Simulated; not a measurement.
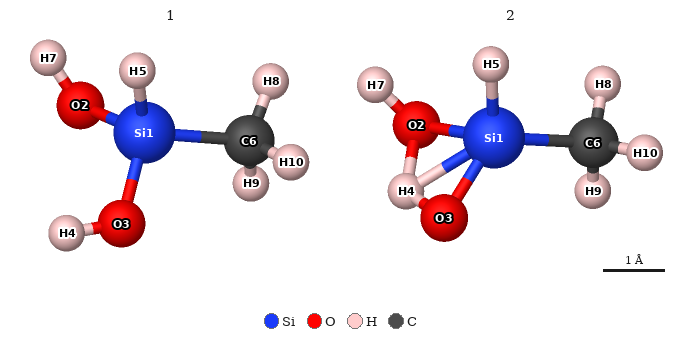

Two geometries of CH$_{6}$O$_{2}$Si (started from a transition state, displaced along its imaginary mode), drawn at one scale. One is the start of a relaxation, the other its converged end. A ball-and-stick model, seen face on.

Computed with RKS PBE0-D4/def2-TZVP. Set-up: force threshold 0.005 eV/Å; at most 200 steps.

**Which geometry has the lower energy?**

Structure 1 is the relaxed one. The energy falls by 154.8 kJ/mol in 28 geometry steps. Largest force component: 2.3 eV/Å at the start, 0.001 eV/Å at the end. H4 moves most after the best rigid fit: 1.20 Å. By element the largest moves are H 1.20 Å, O 0.42 Å, Si 0.31 Å, C 0.09 Å. Near-neighbour distances that change, for instance: O2–H4 1.353 → 2.932 Å, Si1–H4 1.739 → 2.253 Å, O3–H4 1.113 → 0.958 Å, Si1–O2 1.748 → 1.649 Å. Bond angles that change, for instance: Si1–O3–H4 77.2° → 117.7°, O2–Si1–O3 84.2° → 110.5°, O3–Si1–C6 122.1° → 105.8°. Among other motions, groups turn about Si1–O3 by about 50°.

Cost: the PBE0-D4/def2-TZVP run behind this (10 atoms in its input) took 55 s on 4 threads of Intel Xeon at 2.7 GHz. Command: `dft run in.yaml --threads 4 --pin off --events-out ev --progress --plain --max-ram 9574MiB`. The host was shared with other jobs. The program was a development build.
